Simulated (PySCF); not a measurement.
**Frequency calculation of NH$_{3}$**

The run: frequency calculation of NH$_{3}$, SMILES N. Method and program: HF/ma-def2-TZVP, RHF, sfX2C (PySCF 2.14.0).

The geometry was optimised with HF/ma-def2-TZVP saddle symmetrised.

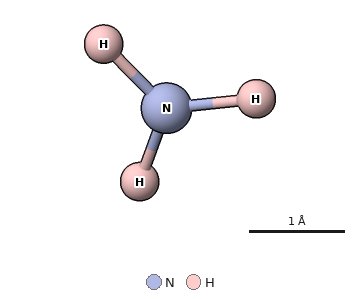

The input geometry (ball-and-stick view, seen at a tilt). Bond lengths as drawn: H–N 0.99 Å.

**Summary**

| quantity | value |
| --- | --- |
| outcome | converged |
| total energy | −56.239511 hartree |
| basis functions | 53 |
| HOMO | −10.66 eV |
| LUMO | 2.08 eV |
| zero-point energy | 0.034729 hartree |
| dipole moment | 0.00 D |
| wavenumbers, lowest and highest | 864i and 4015 cm⁻¹ |
| hardware | 1 thread of Arm Neoverse V2, 24 GiB of memory available, shared host |
| wall time | 3.6 s |
| peak memory | 0.18 GiB |

**Input file (job.py)**
```python
from pyscf import gto, scf, symm
from pyscf.hessian import thermo

mol = gto.M(
    atom='start.xyz',
    max_memory=1860,
    verbose=3,
    basis='ma-def2-tzvp',
)

myscf = scf.RHF(mol)
myscf = myscf.x2c()
myscf = myscf.density_fit(auxbasis='def2-universal-jkfit')
myscf.kernel()

energy = myscf.e_tot
print(f'total energy: {energy:.8f} hartree')
hess = myscf.Hessian().kernel()
modes = thermo.harmonic_analysis(mol, hess)
thermo.dump_normal_mode(mol, modes)
symm.geom.TOLERANCE = 1e-3  # for the symmetry number
th = thermo.thermo(myscf, modes['freq_au'], 800, 101325)
thermo.dump_thermo(mol, th)
```

**File start.xyz**
```
4

N      0.000000     0.000000     0.000000
H      0.489628    -0.229174     0.823972
H     -0.954590    -0.229287    -0.085859
H      0.464962     0.458461    -0.738112
```

Command:
```bash
OMP_NUM_THREADS=1 python job.py
```

**Output**
```
converged SCF energy = -56.2395109747469
total energy: -56.23951097 hartree
Mode                                 0                   1                   2
Irrep
Freq [cm^-1]                     -864.2467           1706.2505           1706.2518
Reduced mass [au]                   1.2069              1.0923              1.0923
Force const [Dyne/A]               -0.5311              1.8735              1.8735
Char temp [K]                       0.0000           2454.9146           2454.9165
Normal mode                   x     y     z       x     y     z       x     y     z
       0   N                 0.03 -0.10 -0.04   -0.06  0.01 -0.05   -0.05 -0.04  0.05
       1   H                -0.13  0.46  0.21    0.21  0.13 -0.16    0.61  0.28 -0.26
       2   H                -0.13  0.46  0.21   -0.04 -0.20  0.43   -0.05  0.24 -0.56
       3   H                -0.13  0.46  0.21    0.65  0.00  0.40    0.06 -0.03  0.10
Mode                                 3                   4                   5
Irrep
Freq [cm^-1]                     3802.5533           4014.6917           4014.6953
Reduced mass [au]                   1.0080              1.1048              1.1048
Force const [Dyne/A]                8.5874             10.4918             10.4918
Char temp [K]                    5471.0276           5776.2475           5776.2527
Normal mode                   x     y     z       x     y     z       x     y     z
       0   N                -0.00 -0.00  0.00   -0.07 -0.00 -0.04    0.03  0.04 -0.06
       1   H                -0.29  0.13 -0.48    0.31 -0.15  0.53    0.23 -0.10  0.36
       2   H                 0.56  0.13  0.05    0.68  0.17  0.06   -0.32 -0.07 -0.04
       3   H                -0.27 -0.27  0.43    0.02  0.03 -0.05   -0.36 -0.36  0.58
temperature 800.0000 [K]
pressure 101325.00 [Pa]
Rotational constants [GHz] 344.16223 344.16190 172.08103
Symmetry number 6
Zero-point energy (ZPE) 0.03473 [Eh]   91182.016 [J/mol]
                           tot       elec      trans        rot        vib
Entropy [J/mol/K]       221.676      0.000    164.620     53.607      3.449
Cv [J/mol/K]             34.002      0.000     12.472     12.472      9.058
Cp [J/mol/K]             42.316      0.000     20.786     12.472      9.058
Internal energy [J/mol]                      9977.352   9977.352  93291.237
Internal energy [Eh]   -56.19638  -56.23951
Enthalpy [J/mol]                            16628.920   9977.352  93291.237
Enthalpy [Eh]          -56.19384
Gibbs free energy [J/mol]                  -115066.875 -32908.600  90531.931
Gibbs free energy [Eh] -56.26139
```

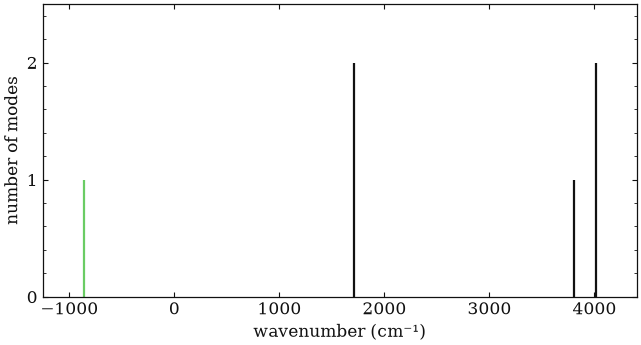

Harmonic vibrational wavenumbers from the force constants; neighbouring modes closer than 22 cm⁻¹ are counted in one stick, and imaginary ones are drawn at negative wavenumbers. 6 modes from 864i to 4015 cm⁻¹, 1 imaginary beyond 8i (864i cm⁻¹): a first-order saddle point, if the geometry is stationary.

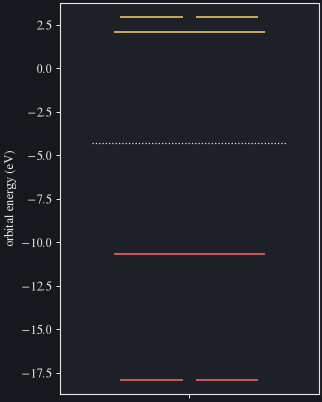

Orbital energies near the frontier; the dotted line parts filled from empty levels, and levels within 0.02 eV of each other stand side by side. Highest filled −10.66 eV, lowest empty 2.08 eV, 12.74 eV apart.
